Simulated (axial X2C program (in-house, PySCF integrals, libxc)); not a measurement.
## Run report: RaCl⁺, relativistic diatomic calculation

- system: RaCl⁺. The reference is closed-shell RaCl⁺; the roots are vertical excitation energies. The distance is the PBE0 minimum at charge 1.
- method: EOM-EE-CCSD, two-component X2C with atomic mean-field Coulomb and Gaunt terms, Ra dyall-acv3z, Cl dyall-av3z (cores contracted) (axial X2C program (in-house, PySCF integrals, libxc))

## Input
```
{"zs": [88, 17], "q": 1, "bas": ["dyall-acv3z", "dyall-av3z"], "r0": 3.0, "eom": "ee", "thr": -2.0, "nmax": 88}
```

The line is the task of a batch: nuclear charges, charge, bases, a first guess of the distance and further settings. This report covers the levels named above. The log is that of the reference distance 2.668 Å.

Hardware: 1 thread of Arm Neoverse V2, 24 GiB of memory available, shared host.

Launched within a batch (the task file carries these settings):
```bash
python <driver script> task.json out
```

## Output
```
two-component X2C + atomic mean field  HF
basis functions 257  fitting functions 1315  grid points 5084
iter        total energy     max residual
   1     -25453.306487741     7.78e-01
   2     -25453.341839016     5.82e-03
   3     -25453.342320403     1.58e-03
   4     -25453.342355194     5.23e-04
   5     -25453.342359756     5.25e-05
   6     -25453.342360310     2.08e-05
   7     -25453.342360373     6.73e-06
   8     -25453.342360380     2.15e-06
   9     -25453.342360381     6.48e-07
converged
one-electron -35192.85892553  Coulomb 9937.74149696  exact exchange -468.84844893  xc functional 0.00000000  nuclear repulsion 296.72005530  atomic mean-field constant -26.09653818
correlated 16  virtual 332  natural virtual 88  E(MP2) -0.360469245  MP2 remainder -0.080870269
iter   CCSD correlation   residual
   1     -0.295437524   8.65e-02
   2     -0.299916616   3.00e-02
   3     -0.300993177   1.23e-02
   4     -0.301038833   3.95e-03
   5     -0.301042624   1.50e-03
   6     -0.301044820   5.43e-04
   7     -0.301044607   1.94e-04
   8     -0.301045042   7.77e-05
   9     -0.301045126   3.26e-05
  10     -0.301044842   1.12e-05
  11     -0.301044790   3.61e-06
  12     -0.301044754   1.31e-06
  13     -0.301044748   5.27e-07
(T) -0.007464769237387095  T1 0.0144  D1 0.0244  max T2 0.035
EOM-EE-CCSD roots
2*Omega      energy/Eh   energy/eV  one-particle weight
    0       0.19241702      5.2359      0.933
    0       0.19356955      5.2673      0.930
    0       0.19357384      5.2674      0.930
    0       0.19554464      5.3210      0.930
    0       0.25033467      6.8120      0.929  not converged
    2       0.19084776      5.1932      0.930
    2       0.19249699      5.2381      0.933
    2       0.19468018      5.2975      0.929
    2       0.25214860      6.8613      0.930  not converged
    4       0.19022321      5.1762      0.930
    4       0.25257384      6.8729      0.930
    4       0.25533211      6.9479      0.927
    6       0.25215695      6.8615      0.927
```

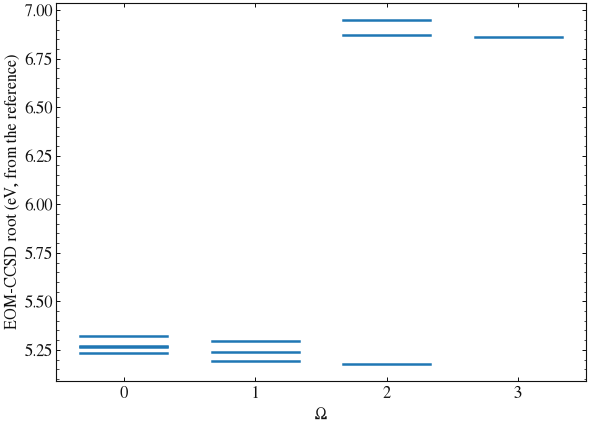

Fig. 1: EOM-CCSD roots by Ω at 2.67 Å. The lowest has Ω = 2 and lies at 5.176 eV, with one-particle weight 0.93.

## Summary

```
                                                                                                           quantity                 value
                                                                                                            outcome             converged
                                                                                   HF energy of the reference RaCl⁺  −25453.34236 hartree
                                                                                  MP2 energy of the reference RaCl⁺  −25453.70283 hartree
CCSD energy of the reference RaCl⁺ (with the MP2 share of the virtual spinors left out of the coupled-cluster step)  −25453.72428 hartree
                                                                              CCSD(T) energy of the reference RaCl⁺  −25453.73174 hartree
                                           T1 diagnostic (spinor form; for a closed shell √2 times the usual value)                 0.014
                                                                                                          wall time                  81 s
                                                                                                        peak memory               1.1 GiB
```

## Remarks

Limits: some roots did not converge.
